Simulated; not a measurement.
# Zr$_{4}$N$_{3}$: a failed or faulty run and its cure

System: Zr$_{4}$N$_{3}$ (slab, 14 atoms in the cell).
Method of the first run: DFT, PBE, dispersion d3bj, plane waves, PAW, PAW set soft_1.

Text and figures count atoms from 1; the logs count them from 0 in places.

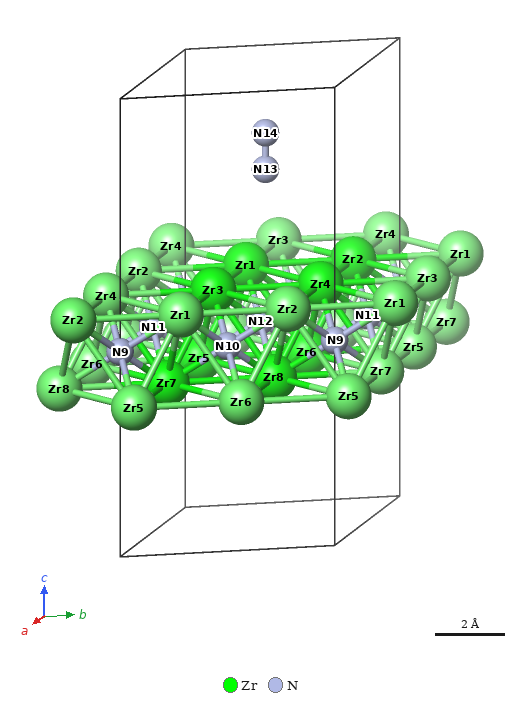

Figure 1. The input geometry (ball-and-stick view of the cell of the calculation, with the vacuum cut short, seen slightly off an axis; neighbours outside the cell are drawn fainter; atoms are numbered from 1 in the order of the input). An atom can appear more than once, as a periodic image.

### Input, the first run
```yaml
crystal:
  lattice:
    - [6.4348066837, 0.0, 0.0]
    - [-3.2174033418, 5.5727060565, 0.0]
    - [0.0, 0.0, 20.795502716]
  atoms:
    - { symbol: Zr, position: [0.1666666667, 0.3333333333, 0.3123513196] }
    - { symbol: Zr, position: [0.1666666667, 0.8333333333, 0.3123513196] }
    - { symbol: Zr, position: [0.6666666667, 0.3333333333, 0.3123513196] }
    - { symbol: Zr, position: [0.6666666667, 0.8333333333, 0.3123513196] }
    - { symbol: Zr, position: [0.3333333333, 0.1666666667, 0.1923492812] }
    - { symbol: Zr, position: [0.3333333333, 0.6666666667, 0.1923492812] }
    - { symbol: Zr, position: [0.8333333333, 0.1666666667, 0.1923492812] }
    - { symbol: Zr, position: [0.8333333333, 0.6666666667, 0.1923492812] }
    - { symbol: "N", position: [0.0, 0.0, 0.2523503004] }
    - { symbol: "N", position: [0.0, 0.5, 0.2523503004] }
    - { symbol: "N", position: [0.5, 0.0, 0.2523503004] }
    - { symbol: "N", position: [0.5, 0.5, 0.2523503004] }
    - { symbol: "N", position: [0.4166666667, 0.5, 0.4662307446] }
    - { symbol: "N", position: [0.4166666667, 0.5, 0.519126797] }
basis:
  ecutwfc: 420
kpoints:
  mp_grid: { grid: [0, 6, 1] }
hamiltonian:
  xc: pbe
  pseudopotentials: { kind: paw, paw: { folder: soft_1 } }
  dispersion: d3bj
scf:
  occupations: { method: gaussian, width: 0.1 }
  max_iter: 50
output:
  forces: true
  eigenvalues: true
efield:
  axis: 3
  dipole_correction: true
  ramp_width: 0.04
```

Launched with:
```bash
dft run input.yaml --threads 1 --pin off --max-ram 3072MiB --backend cpu --events-out ev --progress --plain --runs-dir out
```

Hardware: 1 thread of Arm Neoverse V1, 24 GiB of memory available, shared host.

### Output (the first run)
```
Error: invalid value for `kpoints.mp_grid.grid`: each dimension must be in 1..=255
```

> What should be changed in this input?

The input was spoiled on purpose: a mesh with a zero or a mesh and a spacing (`kpoints.mp_grid.grid`). The program refused the input: “invalid value for `kpoints.mp_grid.grid`: each dimension must be in 1..=255”

A run of the same system that converges differs from this input as follows (lines with − go, lines with + come):
```diff
-  mp_grid: { grid: [0, 6, 1] }
+  mp_grid: { grid: [6, 6, 1] }
-  max_iter: 50
```

### Output, shortened to warnings, some set-up lines, iterations and results (the second run)
```
Basis set: ecut = 420 eV, 14577 PW (Γ), exchange–correlation on 90×90×288 points (8 copies of the dense FFT grid, shifted against one another)
Symmetry: 1 space group operations
k-points: 20 of 36 (time reversal used)
Initial density: superposition of atomic densities (neutral atoms: chi_scale 0, normalization atom)
[...]
SCF iter   1: F=—  HF=-35800.664938 eV  |F-HF|=—  |Δ(HF+E_count)|=         —  Δρ=6.61e-2  dr2=8.39e1  ethr=3.10e-3  p=-0.000 e·Å  D=-9.20e-7 V/Å  ΔV_dip=0.00 eV  …
SCF iter   2: F=—  HF=-35784.460452 eV  |F-HF|=—  |Δ(HF+E_count)|=    1.62e1  Δρ=2.33e-2  dr2=3.12e0  ethr=3.10e-3  p=0.160 e·Å  D=3.88e-2 V/Å  ΔV_dip=-0.81 eV  …
SCF iter   3: F=—  HF=-35784.364008 eV  |F-HF|=—  |Δ(HF+E_count)|=   9.64e-2  Δρ=8.70e-3  dr2=9.62e-1  ethr=2.48e-3  p=-0.020 e·Å  D=-4.96e-3 V/Å  ΔV_dip=0.10 eV  …
SCF iter   4: F=—  HF=-35784.197345 eV  |F-HF|=—  |Δ(HF+E_count)|=   1.67e-1  Δρ=5.97e-3  dr2=2.84e-1  ethr=7.63e-4  p=0.050 e·Å  D=1.22e-2 V/Å  ΔV_dip=-0.25 eV  …
SCF iter   5: F=—  HF=-35784.155260 eV  |F-HF|=—  |Δ(HF+E_count)|=   4.21e-2  Δρ=2.69e-3  dr2=5.95e-2  ethr=2.25e-4  p=0.034 e·Å  D=8.31e-3 V/Å  ΔV_dip=-0.17 eV  …
SCF iter   6: F=—  HF=-35784.146236 eV  |F-HF|=—  |Δ(HF+E_count)|=   9.02e-3  Δρ=4.80e-4  dr2=2.75e-3  ethr=4.72e-5  p=0.043 e·Å  D=1.05e-2 V/Å  ΔV_dip=-0.22 eV  …
SCF iter   7: F=—  HF=-35784.147063 eV  |F-HF|=—  |Δ(HF+E_count)|=   8.27e-4  Δρ=2.02e-4  dr2=6.51e-4  ethr=2.18e-6  p=0.042 e·Å  D=1.02e-2 V/Å  ΔV_dip=-0.21 eV  …
SCF iter   8: F=—  HF=-35784.147260 eV  |F-HF|=—  |Δ(HF+E_count)|=   1.97e-4  Δρ=7.04e-5  dr2=6.52e-5  ethr=5.17e-7  p=0.040 e·Å  D=9.82e-3 V/Å  ΔV_dip=-0.20 eV  …
SCF iter   9: F=—  HF=-35784.147203 eV  |F-HF|=—  |Δ(HF+E_count)|=   5.64e-5  Δρ=2.80e-5  dr2=7.58e-6  ethr=5.18e-8  p=0.041 e·Å  D=9.86e-3 V/Å  ΔV_dip=-0.21 eV  …
SCF iter  10: F=—  HF=-35784.147206 eV  |F-HF|=—  |Δ(HF+E_count)|=   2.45e-6  Δρ=1.15e-5  dr2=1.08e-6  ethr=6.01e-9  p=0.041 e·Å  D=9.87e-3 V/Å  ΔV_dip=-0.21 eV  …
SCF iter  11: F=-35784.147206 eV  HF=-35784.147206 eV  |F-HF|=2.17e-7  |Δ(HF+E_count)|=   3.79e-7  Δρ=3.01e-6  dr2=8.82e-8  ethr=7.94e-11  p=0.041 e·Å  D=9.86e-3 V/Å  …
SCF 1 converged in 11 iterations: F = -35784.147206 eV  dr2 = 8.82e-8
SCF converged after 11 iterations
Free energy (F): -35784.147206 eV
Harris-Foulkes:  -35784.147206 eV  (|F-HF|=2.17e-7)
Internal energy: -35784.064437 eV  (E = F + TS)
E sigma→0 (E₀):  -35784.105822 eV
Entropy (-TS):   -0.082769 eV (-5.912 meV/atom)
Fermi energy:    1.191499 eV
Dipole field:    D = 0.009821 V/Å  (p = 0.040473 e·Å, saw-weighted, corrected)
Work function:   Φ+ = 4.2442 eV   Φ− = 4.4484 eV
Levels:          The Fermi level and band energies are counted from a zero that moves with the ramp; work functions are not
--- Per-component energies (eV) ---
  E_band       = -2318.558420
  E_kinetic    = 3296.905679
  E_local      = -79504.865747  (includes V_loc(G=0)·N_el)
  E_nonlocal   = 810.076514
  E_hartree    = 37930.627023
  E_xc         = -1590.492575
  E_vxc        = -1909.238362  (∫ρ·V_xc dr)
  E_paw        = -24478.153543  (= ΣΔE_a)
  E_vpaw       = -874.880265  (= ΣTr[D̂ρ^β])
  E_aug_tail   = 0.004874  (compensation charges beyond the density's cutoff)
  E_efield     = 0.000199  (sawtooth field / dipole correction)
  E_vefield    = 2.170089  (∫n·V_field dr)
  E_ewald      = 27755.202214
  E_disp       = -3.369075  (pairwise vdW)
  E_smearing   = -0.082769  (= −TS)
  E_closure    = -0.000000  (closes the sum)
  Σ components = -35784.147206   (vs F -35784.147206, Δ=0.00e0)
--- Forces (eV/Å), atoms counted from 1 ---
  atom   1  Zr     0.00511750     0.00172462     0.16506996
  atom   2  Zr    -0.01817640     0.00775423    -0.06802641
  atom   3  Zr     0.06240357    -0.03686760    -0.05569648
  atom   4  Zr     0.00833809     0.05310959     0.00077348
  atom   5  Zr     0.01056839     0.02786274     0.00296299
  atom   6  Zr     0.02147098    -0.00480227     0.00157294
  atom   7  Zr    -0.01628972    -0.00024939    -0.00436128
  atom   8  Zr    -0.02733842    -0.02207838    -0.00619381
  atom   9  N      0.00103895     0.00881466    -0.00323434
  atom  10  N      0.00825824     0.00923323    -0.02134089
  atom  11  N     -0.01008382    -0.00890080    -0.03142280
  atom  12  N      0.01475892     0.00404341    -0.03792484
  atom  13  N     -0.09241416    -0.06248165    -0.56168326
  atom  14  N      0.03235070     0.02283901     0.61965206
  max |Σ_I F_I| component: 1.47e-4 eV/Å
```

### The two runs side by side

```csv
quantity,the first run,the second run
outcome,refused,converged
free energy per atom (eV),–,−2556.0105
gap on the mesh (eV),–,0.00
work function (eV),–,4.24
largest force (eV/Å),–,0.621
SCF iterations,–,11
irreducible k-points,–,20
plane waves at Γ,–,14577
```
